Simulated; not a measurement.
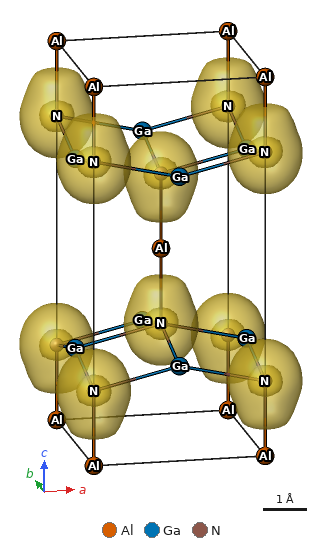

AlGa₂N₂. Isosurface of the ELF at 0.65 (yellow), seen slightly off an axis. Core shells and regions of very low density are left out. Sticks mark near contacts.

Space group I4/mmm; a structure generated by program, which may or may not match a known phase; computed without spin polarisation.

Level of theory: DFT PBE, scalar-relativistic, plane waves, PAW.

In a PAW calculation such maps are meaningful between the atoms, not at the nuclei.

```
Al Ga N
1.0
     4.14069    0.00000    0.00000
     0.00000    4.14069    0.00000
     0.00000    0.00000    9.28926
Al Ga N
2 4 4
Direct
  0.00000 0.00000 0.00000
  0.50000 0.50000 0.50000
  0.00000 0.50000 0.25000
  0.50000 0.00000 0.75000
  0.50000 0.00000 0.25000
  0.00000 0.50000 0.75000
  0.00000 0.00000 0.19795
  0.50000 0.50000 0.69795
  0.00000 0.00000 0.80205
  0.50000 0.50000 0.30205
```

Q: What do the ELF domains correspond to?

A: At this value the surface marks out four regions on N in which the atom's valence shell and bonds are merged, counted in one cell of 10 atoms. Any copies at cell faces, edges or corners count once.

Values along some short contacts:
Al–N (1.84 Å): the ELF peaks at about 0.90 in the valence shell of N, 0.7 Å from its nucleus, and is about 0.90 at the midpoint. Ga–N (2.13 Å): the ELF peaks at about 0.80 in the valence shell of N, 0.7 Å from its nucleus, and is about 0.35 at the midpoint.

The PBE cell relaxation behind this (5 atoms in its input) took 2.7 min of wall time on one thread of Intel Xeon at 2.5 GHz (Skylake/Cascade Lake), with a peak memory of 0.6 GiB. The command was `dft run input.yaml --threads 1 --pin off --max-ram 2560MiB --backend cpu --events-out ev --progress --plain --runs-dir out`. The host was shared, so the time is rough. The program was a development build.
